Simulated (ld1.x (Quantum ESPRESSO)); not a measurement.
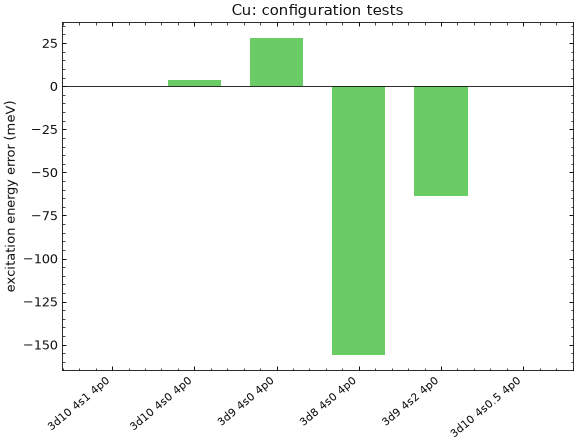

**Figure 1.** Errors, all-electron minus pseudo, of the energies of valence configurations relative to the unpolarised reference 3d10 4s0.75 4p0.25. Not all tests gave a result: 1 of 7 tests not solved.

- Worst configuration: 3d8 4s0 4p0 (charge +3): the error is -156 meV on an all-electron energy of +67.51 eV relative to the reference, or 0.23 %.
- Configurations within 10 meV and within 50 meV: 3 and 4 of 6. The potential isn't sound: its ghost test gives ghost states below the valence levels: s at -137.3 eV, p at -3.9 eV.

Cu: pseudopotential generation

Copper (Cu, Z = 29), core [Ar], reference valence 3d10 4s0.75 4p0.25, valence charge 11. Computed at this level: TM potential, PBE, scalar-relativistic, made with ld1.x (Quantum ESPRESSO) 7.5.

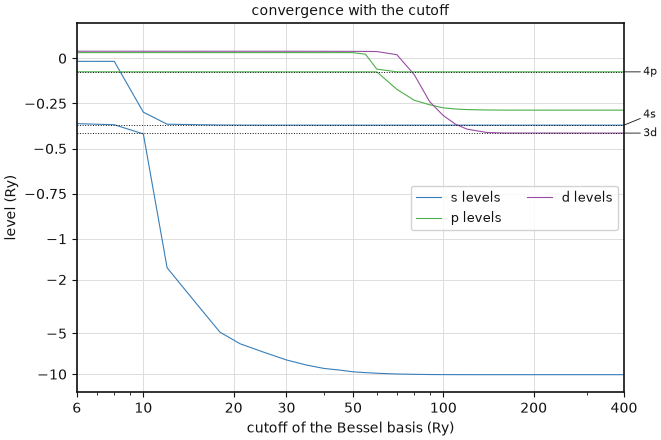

**Figure 2.** The pseudo-atom Hamiltonian at the reference potential is diagonalised in spherical Bessel functions (20 bohr box) up to the cutoff. Curves: the lowest levels of each channel that holds a bound state. Dotted lines: the all-electron valence levels.

- Ghost states: below the valence levels: s at -137.3 eV, p at -3.9 eV. A ghost is a state of the pseudo-atom that lies below a valence level of its channel, or is bound in a channel without one, and matches no all-electron valence level; bound levels above the valence ones can be real empty states. In Ry: s -10.09, p -0.29.
- Onset of the ghost: the lowest s curve lies clearly below the lowest valence level of its channel from about 12 Ry on and ends at -10.09 Ry.
- All-electron valence levels: 4s: -0.37 Ry; 4p: -0.08 Ry; 3d: -0.41 Ry.

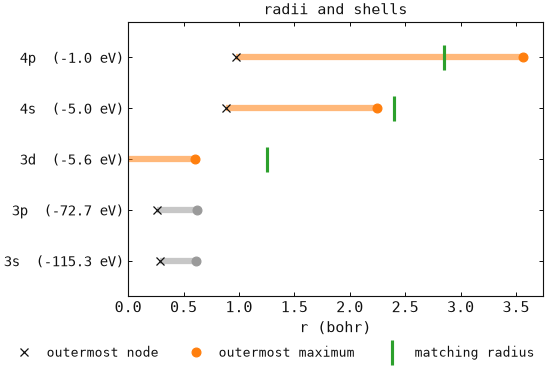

**Figure 3.** Outer shells of the all-electron reference atom: each bar runs from the outermost node (or the nucleus) to the outermost maximum of u(r); the tick is the radius chosen for the pseudo-wave. Shells without a tick have no pseudo-wave of their own. Levels, nodes and maxima are from ld1.x, scalar-relativistic.

- Radii against the shells: 3d: 1.25 bohr, outside the maximum; 4s: 2.40 bohr, outside the maximum; 4p: 2.85 bohr, between node and maximum.

Input and output of the run follow.

## The input
```
 &input
   title='Cu', zed=29., rel=1, dft='PBE', iswitch=3,
   config='[Ar] 3d10 4s0.75 4p0.25',
   nld=3, rlderiv=3.10, eminld=-2.0, emaxld=5.0, deld=0.02
 /
 &inputp
   pseudotype=2, tm=.true., lloc=-1, rcloc=0.95,
   nlcc=.false.,
   file_pseudopw='Cu.UPF', file_wfcaegen='ae.wfc', file_wfcncgen='nc.wfc', file_beta='beta', file_chi='chi'
 /
3
4S  1  0   0.75   0.00  2.40  2.40  0.0
4P  2  1   0.25   0.00  2.85  2.85  0.0
3D  3  2  10.00   0.00  1.25  1.25  0.0
 &test
   configts(1)='3d10 4s0.75 4p0.25'
 /
```

## Input of the test run
```
 &input
   title='Cu', zed=29., rel=1, dft='PBE', iswitch=2,
   config='[Ar] 3d10 4s0.75 4p0.25'
 /
 &test
   file_pseudo='Cu.UPF', nconf=8,
   configts(1)='3d10 4s0.75 4p0.25',
   configts(2)='3d10 4s1 4p0',
   configts(3)='3d10 4s0 4p0',
   configts(4)='3d9 4s0 4p0',
   configts(5)='3d8 4s0 4p0',
   configts(6)='3d9 4s2 4p0',
   configts(7)='3d10 4s0.5 4p0',
   configts(8)='3d10 4s0 4p1'
 /
```

Command:
```bash
ld1.x < Cu.in > Cu.out
```

## Log
```
     Program LD1 v.7.5
     --------------------------- All-electron run ----------------------------

     Cu
     scalar relativistic calculation

     atomic number is 29.00
     dft =PBE   lsd =0 sic =0 latt =0  beta=0.20 tr2=1.0E-14
     Exchange-correlation= PBE
                           (   1   4   3   4   0   0   0)
     mesh =1199 r(mesh) = 100.25372 a.u. xmin = -7.00 dx = 0.01250
     1 Ry =  13.60569312 eV, c = 137.03599908

     n l     nl                  e(Ry)          e(Ha)          e(eV)
     1 0     1S 1( 2.00)      -650.5930      -325.2965     -8851.7693
     2 0     2S 1( 2.00)       -78.1316       -39.0658     -1063.0344
     2 1     2P 1( 6.00)       -67.4379       -33.7190      -917.5399
     3 0     3S 1( 2.00)        -8.4746        -4.2373      -115.3033
     3 1     3P 1( 6.00)        -5.3469        -2.6734       -72.7481
     3 2     3D 1(10.00)        -0.4144        -0.2072        -5.6376
     4 0     4S 1( 0.75)        -0.3704        -0.1852        -5.0395
     4 1     4P 1( 0.25)        -0.0751        -0.0376        -1.0220

     final scf error:  3.6E-15 reached in  33 iterations

     Etot =   -3309.628883 Ry,   -1654.814441 Ha,  -45029.794933 eV

     Ekin =    3358.860207 Ry,    1679.430103 Ha,   45699.621218 eV
     Encl =   -7967.945356 Ry,   -3983.972678 Ha, -108409.419333 eV
     Eh   =    1434.495687 Ry,     717.247844 Ha,   19517.308108 eV
     Exc  =    -135.039421 Ry,     -67.519711 Ha,   -1837.304925 eV

     normalization and overlap integrals

     s(1S/1S) =  1.000000  <r> =   0.0521  <r2> =    0.0037  r(max) =   0.0341
     s(2S/2S) =  1.000000  <r> =   0.2352  <r2> =    0.0653  r(max) =   0.1960
     s(2P/2P) =  1.000000  <r> =   0.2064  <r2> =    0.0523  r(max) =   0.1585
     s(3S/3S) =  1.000000  <r> =   0.7120  <r2> =    0.5865  r(max) =   0.6112
     s(3P/3P) =  1.000000  <r> =   0.7496  <r2> =    0.6653  r(max) =   0.6189
     s(3D/3D) =  1.000000  <r> =   1.0423  <r2> =    1.5515  r(max) =   0.6036
     s(4S/4S) =  1.000000  <r> =   2.8995  <r2> =    9.9486  r(max) =   2.2428
     s(4P/4P) =  1.000000  <r> =   5.1346  <r2> =   32.9081  r(max) =   3.5616

     ------------------------ End of All-electron run ------------------------

     --------------------- Generating NC pseudopotential ---------------------

      Generating local potential from pseudized AE potential:
      Matching radius rcloc =   0.9500

      Local pseudo, rcloc= 0.959 Estimated cut-off energy=    27.21 Ry

      Wfc   4S  rcut= 2.417  Using Troullier-Martins method

      Wfc   4P  rcut= 2.880  Using Troullier-Martins method

      Wfc   3D  rcut= 1.262  Using Troullier-Martins method

     ------------------- End of pseudopotential generation -------------------

     --------------------------- All-electron run ----------------------------

     Cu
     scalar relativistic calculation

     atomic number is 29.00
     dft =PBE   lsd =0 sic =0 latt =0  beta=0.20 tr2=1.0E-14
     Exchange-correlation= PBE
                           (   1   4   3   4   0   0   0)
     mesh =1199 r(mesh) = 100.25372 a.u. xmin = -7.00 dx = 0.01250
     1 Ry =  13.60569312 eV, c = 137.03599908

     n l     nl                  e(Ry)          e(Ha)          e(eV)
     1 0     1S 1( 2.00)      -650.5930      -325.2965     -8851.7693
     2 0     2S 1( 2.00)       -78.1316       -39.0658     -1063.0344
     2 1     2P 1( 6.00)       -67.4379       -33.7190      -917.5399
     3 0     3S 1( 2.00)        -8.4746        -4.2373      -115.3033
     3 1     3P 1( 6.00)        -5.3469        -2.6734       -72.7481
     3 2     3D 1(10.00)        -0.4144        -0.2072        -5.6376
     4 0     4S 1( 0.75)        -0.3704        -0.1852        -5.0395
     4 1     4P 1( 0.25)        -0.0751        -0.0376        -1.0220

     final scf error:  3.6E-15 reached in  33 iterations

     Etot =   -3309.628883 Ry,   -1654.814441 Ha,  -45029.794933 eV

     Ekin =    3358.860207 Ry,    1679.430103 Ha,   45699.621218 eV
     Encl =   -7967.945356 Ry,   -3983.972678 Ha, -108409.419333 eV
     Eh   =    1434.495687 Ry,     717.247844 Ha,   19517.308108 eV
     Exc  =    -135.039421 Ry,     -67.519711 Ha,   -1837.304925 eV

     normalization and overlap integrals

     s(1S/1S) =  1.000000  <r> =   0.0521  <r2> =    0.0037  r(max) =   0.0341
     s(2S/2S) =  1.000000  <r> =   0.2352  <r2> =    0.0653  r(max) =   0.1960
     s(2P/2P) =  1.000000  <r> =   0.2064  <r2> =    0.0523  r(max) =   0.1585
     s(3S/3S) =  1.000000  <r> =   0.7120  <r2> =    0.5865  r(max) =   0.6112
     s(3P/3P) =  1.000000  <r> =   0.7496  <r2> =    0.6653  r(max) =   0.6189
     s(3D/3D) =  1.000000  <r> =   1.0423  <r2> =    1.5515  r(max) =   0.6036
     s(4S/4S) =  1.000000  <r> =   2.8995  <r2> =    9.9486  r(max) =   2.2428
     s(4P/4P) =  1.000000  <r> =   5.1346  <r2> =   32.9081  r(max) =   3.5616

     ------------------------ End of All-electron run ------------------------

     Computing logarithmic derivative in   3.08476
     Computing logarithmic derivative in   3.08476
     Computing the partial wave expansion
     R is outside the sphere for l=    0 j= 0.00
     R is outside the sphere for l=    1 j= 0.00
     R is outside the sphere for l=    2 j= 0.00

     ---------------------- Testing the pseudopotential ----------------------

     Cu
     scalar relativistic calculation

     atomic number is 29.00   valence charge is 11.00
     dft =PBE   lsd =0 sic =0 latt =0  beta=0.20 tr2=1.0E-14
     mesh =1199 r(mesh) = 100.25372 xmin = -7.00 dx = 0.01250

     n l     nl             e AE (Ry)        e PS (Ry)    De AE-PS (Ry)
     3 2     3D   1(10.00)       -0.41436       -0.41436        0.00000
     1 0     4S   1( 0.75)       -0.37040       -0.37040        0.00000
     2 1     4P   1( 0.25)       -0.07512       -0.07512       -0.00000

     eps = 6.5E-15  iter =  9

     Etot =   -3309.628883 Ry,   -1654.814441 Ha,  -45029.794933 eV
     Etotps =   -96.997856 Ry,     -48.498928 Ha,   -1319.723067 eV

     Ekin =     147.125661 Ry,      73.562830 Ha,    2001.746589 eV
     Encl =    -286.516973 Ry,    -143.258487 Ha,   -3898.262014 eV
     Ehrt =      97.184713 Ry,      48.592356 Ha,    1322.265377 eV
     Ecxc =     -15.637832 Ry,      -7.818916 Ha,    -212.763540 eV
     Epseu=     -39.153425 Ry,     -19.576712 Ha,    -532.709480 eV

     ---------------------- End of pseudopotential test ----------------------
```

## Output of the test run (extracts)
```
     ---------------------- Testing the pseudopotential ----------------------

     Cu
     scalar relativistic calculation

     atomic number is 29.00   valence charge is 11.00
     dft =PBE   lsd =0 sic =0 latt =0  beta=0.20 tr2=1.0E-14
     mesh =1199 r(mesh) = 100.25372 xmin = -7.00 dx = 0.01250

     n l     nl             e AE (Ry)        e PS (Ry)    De AE-PS (Ry)
     3 2     3D   1(10.00)       -0.41436       -0.41436        0.00000
     1 0     4S   1( 0.75)       -0.37040       -0.37040        0.00000
     2 1     4P   1( 0.25)       -0.07512       -0.07512       -0.00000

     eps = 7.4E-15  iter = 11

     Etot =   -3309.628883 Ry,   -1654.814441 Ha,  -45029.794933 eV
     Etotps =   -96.997857 Ry,     -48.498928 Ha,   -1319.723075 eV

     Ekin =     147.125660 Ry,      73.562830 Ha,    2001.746582 eV
     Encl =    -286.516974 Ry,    -143.258487 Ha,   -3898.262016 eV
     Ehrt =      97.184713 Ry,      48.592356 Ha,    1322.265379 eV
     Ecxc =     -15.637832 Ry,      -7.818916 Ha,    -212.763540 eV
     Epseu=     -39.153425 Ry,     -19.576712 Ha,    -532.709479 eV

     ---------------------- End of pseudopotential test ----------------------

     ---------------------- Testing the pseudopotential ----------------------

     Cu
     scalar relativistic calculation

     atomic number is 29.00   valence charge is 11.00
     dft =PBE   lsd =0 sic =0 latt =0  beta=0.20 tr2=1.0E-14
     mesh =1199 r(mesh) = 100.25372 xmin = -7.00 dx = 0.01250

     n l     nl             e AE (Ry)        e PS (Ry)    De AE-PS (Ry)
     3 2     3D   1(10.00)       -0.37027       -0.37061        0.00034
     1 0     4S   1( 1.00)       -0.33878       -0.33885        0.00007
     2 1     4P   1( 0.00)       -0.05121       -0.05121        0.00000

     eps = 7.0E-15  iter = 18

     Etot =   -3309.701531 Ry,   -1654.850765 Ha,  -45030.783357 eV
     Etotps =   -97.070523 Ry,     -48.535262 Ha,   -1320.711752 eV
     dEtot_ae =      -0.072648 Ry
     dEtot_ps =      -0.072666 Ry,   Delta E=       0.000019 Ry

     Ekin =     146.852858 Ry,      73.426429 Ha,    1998.034918 eV
     Encl =    -286.913771 Ry,    -143.456886 Ha,   -3903.660727 eV
     Ehrt =      97.663426 Ry,      48.831713 Ha,    1328.778606 eV
     Ecxc =     -15.668265 Ry,      -7.834132 Ha,    -213.177604 eV
     Epseu=     -39.004771 Ry,     -19.502386 Ha,    -530.686946 eV

     ---------------------- End of pseudopotential test ----------------------

     ---------------------- Testing the pseudopotential ----------------------

     Cu
     scalar relativistic calculation

     atomic number is 29.00   valence charge is 11.00
     dft =PBE   lsd =0 sic =0 latt =0  beta=0.20 tr2=1.0E-14
     mesh =1199 r(mesh) = 100.25372 xmin = -7.00 dx = 0.01250

     n l     nl             e AE (Ry)        e PS (Ry)    De AE-PS (Ry)
     3 2     3D   1(10.00)       -1.00387       -1.00049       -0.00338
     1 0     4S   1( 0.00)       -0.87409       -0.87292       -0.00117
     2 1     4P   1( 0.00)       -0.48142       -0.48142        0.00000

     eps = 5.8E-15  iter =  9

     Etot =   -3309.102669 Ry,   -1654.551334 Ha,  -45022.635421 eV
     Etotps =   -96.471911 Ry,     -48.235955 Ha,   -1312.567210 eV
     dEtot_ae =       0.526214 Ry
     dEtot_ps =       0.525946 Ry,   Delta E=       0.000268 Ry

     Ekin =     148.294119 Ry,      74.147060 Ha,    2017.644278 eV
     Encl =    -280.550236 Ry,    -140.275118 Ha,   -3817.080411 eV
     Ehrt =      91.013840 Ry,      45.506920 Ha,    1238.306377 eV
     Ecxc =     -15.369837 Ry,      -7.684919 Ha,    -209.117286 eV
     Epseu=     -39.859797 Ry,     -19.929899 Ha,    -542.320168 eV

     ---------------------- End of pseudopotential test ----------------------

     ---------------------- Testing the pseudopotential ----------------------

     Cu
     scalar relativistic calculation

     atomic number is 29.00   valence charge is 11.00
     dft =PBE   lsd =0 sic =0 latt =0  beta=0.20 tr2=1.0E-14
     mesh =1199 r(mesh) = 100.25372 xmin = -7.00 dx = 0.01250

     n l     nl             e AE (Ry)        e PS (Ry)    De AE-PS (Ry)
     3 2     3D   1( 9.00)       -2.17762       -2.17995        0.00232
     1 0     4S   1( 0.00)       -1.64243       -1.63576       -0.00667  !
     2 1     4P   1( 0.00)       -1.12816       -1.12816        0.00000

     eps = 1.8E-15  iter =  9

     Etot =   -3307.534761 Ry,   -1653.767381 Ha,  -45001.302955 eV
     Etotps =   -94.905777 Ry,     -47.452888 Ha,   -1291.258873 eV
     dEtot_ae =       2.094122 Ry
     dEtot_ps =       2.092080 Ry,   Delta E=       0.002041 Ry

     Ekin =     145.284157 Ry,      72.642078 Ha,    1976.691653 eV
     Encl =    -265.710692 Ry,    -132.855346 Ha,   -3615.178136 eV
     Ehrt =      79.537000 Ry,      39.768500 Ha,    1082.156008 eV
     Ecxc =     -14.413198 Ry,      -7.206599 Ha,    -196.101548 eV
     Epseu=     -39.603043 Ry,     -19.801522 Ha,    -538.826850 eV

     ---------------------- End of pseudopotential test ----------------------

     ---------------------- Testing the pseudopotential ----------------------

     Cu
     scalar relativistic calculation

     atomic number is 29.00   valence charge is 11.00
     dft =PBE   lsd =0 sic =0 latt =0  beta=0.20 tr2=1.0E-14
     mesh =1199 r(mesh) = 100.25372 xmin = -7.00 dx = 0.01250

     n l     nl             e AE (Ry)        e PS (Ry)    De AE-PS (Ry)
     3 2     3D   1( 8.00)       -3.59499       -3.62290        0.02792  !
     1 0     4S   1( 0.00)       -2.53770       -2.53770        0.00000
     2 1     4P   1( 0.00)       -1.91536       -1.91536        0.00000

     eps = 7.1E-15  iter =  9

     Etot =   -3304.666857 Ry,   -1652.333428 Ha,  -44962.283127 eV
     Etotps =   -92.024388 Ry,     -46.012194 Ha,   -1252.055580 eV
     dEtot_ae =       4.962026 Ry
     dEtot_ps =       4.973469 Ry,   Delta E=      -0.011443 Ry

     Ekin =     139.638942 Ry,      69.819471 Ha,    1899.884598 eV
     Encl =    -246.702561 Ry,    -123.351280 Ha,   -3356.559331 eV
     Ehrt =      66.908393 Ry,      33.454196 Ha,     910.335061 eV
     Ecxc =     -13.166256 Ry,      -6.583128 Ha,    -179.136034 eV
     Epseu=     -38.702907 Ry,     -19.351453 Ha,    -526.579874 eV

     ---------------------- End of pseudopotential test ----------------------

     ---------------------- Testing the pseudopotential ----------------------

     Cu
     scalar relativistic calculation

     atomic number is 29.00   valence charge is 11.00
     dft =PBE   lsd =0 sic =0 latt =0  beta=0.20 tr2=1.0E-14
     mesh =1199 r(mesh) = 100.25372 xmin = -7.00 dx = 0.01250

     n l     nl             e AE (Ry)        e PS (Ry)    De AE-PS (Ry)
     3 2     3D   1( 9.00)       -0.69958       -0.70887        0.00928  !
     1 0     4S   1( 2.00)       -0.42717       -0.42551       -0.00166
     2 1     4P   1( 0.00)       -0.08609       -0.08609        0.00000

     eps = 3.8E-15  iter = 33

     Etot =   -3309.556741 Ry,   -1654.778371 Ha,  -45028.813395 eV
     Etotps =   -96.921034 Ry,     -48.460517 Ha,   -1318.677848 eV
     dEtot_ae =       0.072142 Ry
     dEtot_ps =       0.076823 Ry,   Delta E=      -0.004681 Ry

     Ekin =     142.938128 Ry,      71.469064 Ha,    1944.772301 eV
     Encl =    -281.155610 Ry,    -140.577805 Ha,   -3825.316955 eV
     Ehrt =      94.188104 Ry,      47.094052 Ha,    1281.494435 eV
     Ecxc =     -15.213475 Ry,      -7.606738 Ha,    -206.989874 eV
     Epseu=     -37.678180 Ry,     -18.839090 Ha,    -512.637755 eV

     ---------------------- End of pseudopotential test ----------------------

     ---------------------- Testing the pseudopotential ----------------------

     Cu
     scalar relativistic calculation

     atomic number is 29.00   valence charge is 11.00
     dft =PBE   lsd =0 sic =0 latt =0  beta=0.20 tr2=1.0E-14
     mesh =1199 r(mesh) = 100.25372 xmin = -7.00 dx = 0.01250

     n l     nl             e AE (Ry)        e PS (Ry)    De AE-PS (Ry)
     3 2     3D   1(10.00)       -0.67108       -0.66999       -0.00109
     1 0     4S   1( 0.50)       -0.59517       -0.59497       -0.00020
     2 1     4P   1( 0.00)       -0.25132       -0.25132        0.00000

     eps = 5.3E-15  iter = 27

     Etot =   -3309.469123 Ry,   -1654.734561 Ha,  -45027.621283 eV
     Etotps =   -96.838100 Ry,     -48.419050 Ha,   -1317.549477 eV
     dEtot_ae =       0.159760 Ry
     dEtot_ps =       0.159756 Ry,   Delta E=       0.000004 Ry

     Ekin =     147.504233 Ry,      73.752116 Ha,    2006.897324 eV
     Encl =    -283.884692 Ry,    -141.942346 Ha,   -3862.448006 eV
     Ehrt =      94.433144 Ry,      47.216572 Ha,    1284.828378 eV
     Ecxc =     -15.522050 Ry,      -7.761025 Ha,    -211.188248 eV
     Epseu=     -39.368735 Ry,     -19.684367 Ha,    -535.638926 eV

     ---------------------- End of pseudopotential test ----------------------

     ---------------------- Testing the pseudopotential ----------------------

     Cu
     scalar relativistic calculation

     atomic number is 29.00   valence charge is 11.00
     dft =PBE   lsd =0 sic =0 latt =0  beta=0.20 tr2=1.0E-14
     mesh =1199 r(mesh) = 100.25372 xmin = -7.00 dx = 0.01250

     n l     nl             e AE (Ry)        e PS (Ry)    De AE-PS (Ry)
     3 2     3D   1(10.00)       -0.52571       -1.00049        0.47478  !
     1 0     4S   1( 0.00)       -0.44612       -0.57996        0.13384  !
     2 1     4P   1( 1.00)       -0.12603       -0.12603        0.00000

     eps = 9.6E-16  iter = 24

     Etot =   -3309.397502 Ry,   -1654.698751 Ha,  -45026.646835 eV
     Etotps =   -96.597945 Ry,     -48.298972 Ha,   -1314.281992 eV
     dEtot_ae =       0.231381 Ry
     dEtot_ps =       0.399912 Ry,   Delta E=      -0.168531 Ry

     Ekin =     148.168085 Ry,      74.084042 Ha,    2015.929493 eV
     Encl =    -280.550235 Ry,    -140.275118 Ha,   -3817.080405 eV
     Ehrt =      91.013840 Ry,      45.506920 Ha,    1238.306373 eV
     Ecxc =     -15.369837 Ry,      -7.684919 Ha,    -209.117286 eV
     Epseu=     -39.859797 Ry,     -19.929899 Ha,    -542.320168 eV

     ---------------------- End of pseudopotential test ----------------------
```

## Key numbers

- outcome: generated, with a ghost state
- cutoffs needed: 160 Ry and 300 Ry (the cutoffs, on a coarse ladder, from which the occupation-weighted sum of valence levels, in a spherical-Bessel basis at the reference potential, stays within 10 and 1 mRy of its value at 400 Ry); ghost states and empty shells don't enter this sum
- ghost test: ghost states below the valence levels: s at -137.3 eV, p at -3.9 eV (spherical-Bessel basis up to 400 Ry, 20 bohr box)
- configuration tests: 1 of 7 tests not solved
- largest excitation error among the tests solved: -156 meV (all-electron minus pseudo) for 3d8 4s0 4p0
- range over which the phases arctan(r u′/u) at the test radius agree within 0.05 rad (a looser test near the poles than one of phase shifts): s: up to about 1.8 Ry; d: up to about 4.6 Ry; p: not judged, the stored energies step over a narrow level
- hardware: 1 CPU thread, shared host
- wall time: 1.6 s

## Notes

The potential has a bound ghost state, so it can't be used as it stands.
